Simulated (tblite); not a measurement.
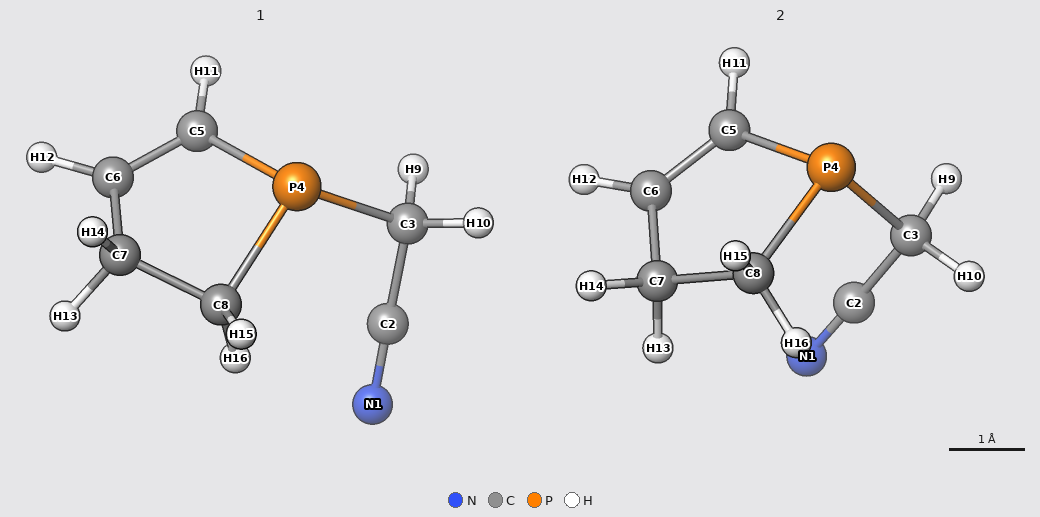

Two geometries of C₆H₈NP, drawn at one scale. One is the start of a relaxation, the other its converged end. Style: ball-and-stick. Shown at a tilt.

The calculation used GFN2-xTB geometry optimisation, gas phase in tblite 0.8.0. 

**Which of the two is the end point?**

Structure 2 is the relaxed one. The largest moves after the best rigid fit, 1.45 Å, are those of N1 and H16. By element the largest moves are N 1.45 Å, H 1.44 Å, C 0.86 Å, P 0.37 Å. Near-neighbour distances that change, for instance: C7–H13 1.144 → 1.093 Å, C3–P4 1.854 → 1.898 Å, C6–C7 1.450 → 1.493 Å, P4–C5 1.855 → 1.820 Å. Bond angles that change, for instance: C3–P4–C5 111.8° → 98.1°, P4–C8–C7 96.1° → 109.3°, P4–C5–C6 107.3° → 114.3°. Groups turn about P4–C8 by about 50°, C7–C8 by about 45°, C3–P4 by about 35°. Over 120 geometry steps the energy falls by 19.1 kcal/mol.

The GFN2-xTB geometry optimisation behind this (16 atoms in its input) took 1.3 s (wall time) on one thread of Arm Neoverse N1, with a peak memory of 0.18 GiB. The host was shared, so the time is rough.
